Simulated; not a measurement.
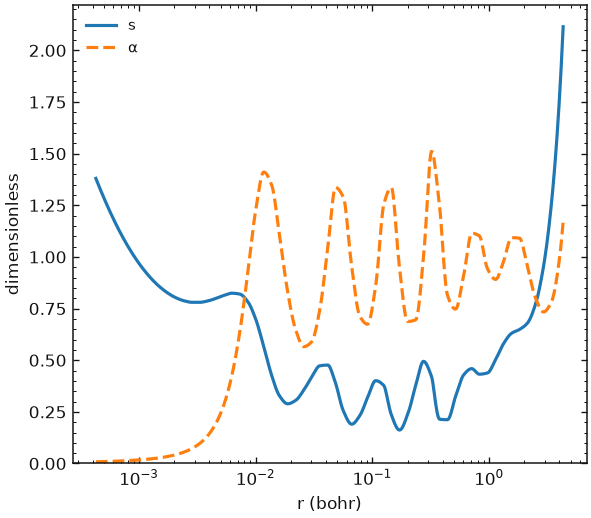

Atomic oganesson (Og); electrons: [Rn] 5f14 6d10 7s2 7p6. Theory: scalar-relativistic Kohn-Sham, BP86, spin-polarised, spherical densities, finite nucleus (computed with the in-house radial solver).

```
Z 118
configuration [Rn] 5f14 6d10 7s2 7p6 6f0 7d0
relativity scalar-relativistic
functional b88,p86
spin polarised
nucleus finite rms 6.1352 fm
c 137.035999084
```

The run was one of a batch (task.json lists them), launched with:
```bash
python run_ks.py task.json out
```

The plot shows the reduced density gradient s and the kinetic indicator α = (τ − τW)/τunif, the ingredients of GGAs and meta-GGAs.

> Read the plot.

s starts near 1.38 at the inner end, has maxima between the shells at r = 0.0062 bohr (0.82), 0.041 bohr (0.48), 0.11 bohr (0.40), 0.28 bohr (0.49) and 0.71 bohr (0.46), and grows in the tail, to 2.1 at 4.3 bohr. α peaks at r = 0.012 bohr (1.4), 0.048 bohr (1.3), 0.15 bohr (1.3), 0.32 bohr (1.5), 0.71 bohr (1.1) and 1.6 bohr (1.1), where shells overlap, and is small where one s orbital dominates. In the tail α rises again, to 1.2 at the end, as it does where the highest occupied level has l > 0.

Time and hardware: the run behind this needed 0.5 s of wall time on one thread (processor not recorded).
